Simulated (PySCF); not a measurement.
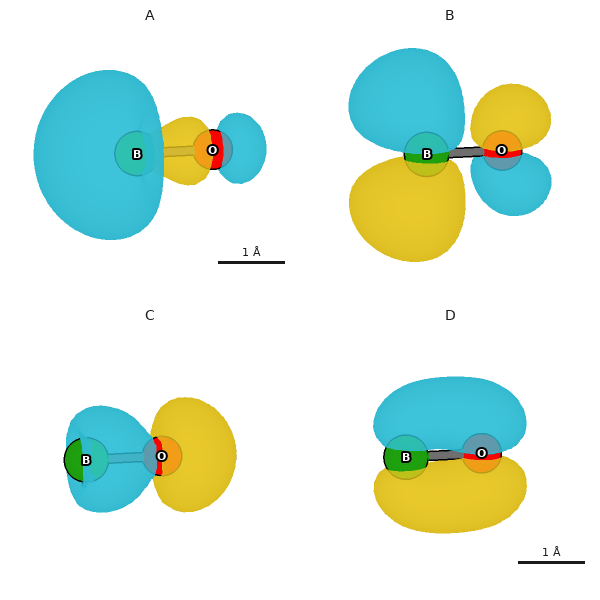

Figure. BO (charge +1). Four frontier orbitals, each drawn at the value that holds 80 % of its norm (yellow and cyan are the two phases), in no order; of a degenerate pair one member is drawn.

Theory: PySCF, PBE0/cc-pVDZ(-PP), non-relativistic Hamiltonian with scalar-relativistic core potentials where named, at a bond length of 1.196 Å.

Name the orbitals and rank them from lowest to highest energy.

Orbital C: σ, occupied, −21.70 eV; mainly on O (75 %).
Orbital D: π, occupied, −19.96 eV; mainly on O (70 %).
Orbital A: σ, empty, −16.04 eV; mainly on B (90 %).
Orbital B: π, empty, −8.87 eV; mainly on B (75 %).
